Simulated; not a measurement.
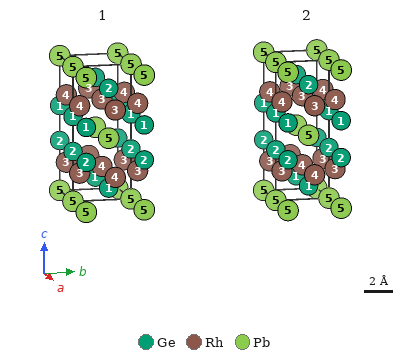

Two geometries of solid Ge2Rh2Pb (a generated structure, set up in I4/mmm) (coarse preliminary run), drawn at one scale. One is the start of a relaxation, the other its converged end. Style: spheres-only. Shown: the conventional cell (2 times the calculation's cell), repeated 2 × 1 × 1 with one cell outlined, slightly off an axis. Lengths and directions refer to the drawn axes.

Level of theory: DFT PBE, scalar-relativistic, plane waves, PAW. (plane-wave cutoff 420 eV; k-point mesh 8 × 8 × 8; occupations gaussian; smearing width 0.1 eV; no spin polarisation; cell and atoms relaxed; force threshold 0.05 eV/Å; at most 80 steps)

Q: Which of the two is the end point?

A: Structure 1 is the relaxed one. The largest moves relative to the cell, 0.038 Å, are those of Ge1 and Ge2. Ge2 goes along +c. Rh and Pb stay in place. Cell: a = b 3.969 → 4.334 Å (+9.2 %), c 10.249 → 9.997 Å (−2.5 %). Volume +16.3 %. Some distances before and after: Rh3–Rh4 2.807 → 3.065 Å, Ge1–Pb5 3.123 → 3.329 Å, Ge1–Rh3 2.315 → 2.478 Å, Ge1–Ge2 2.740 → 2.597 Å. Bond angles that change, for instance: Rh3–Ge1–Rh3 118.0° → 122.0°, Ge2–Ge1–Rh3 121.0° → 119.0°. The space group stays I4/mmm (No. 139). Over 5 accepted moves (6 points after the start) the energy falls by 303 meV per atom. Largest force component: 2.9 eV/Å at the start, 0.0038 eV/Å at the end. Pressure: 32.75 GPa at the start and 0.33 GPa at the end. At 1 point the geometry stayed and the basis and grid were re-selected for the new cell (energy shift of 2.9 meV per atom at most each time).

Timing: the PBE cell relaxation behind this (5 atoms in its input) took 34 s on 2 threads (processor not recorded). The program was a development build.
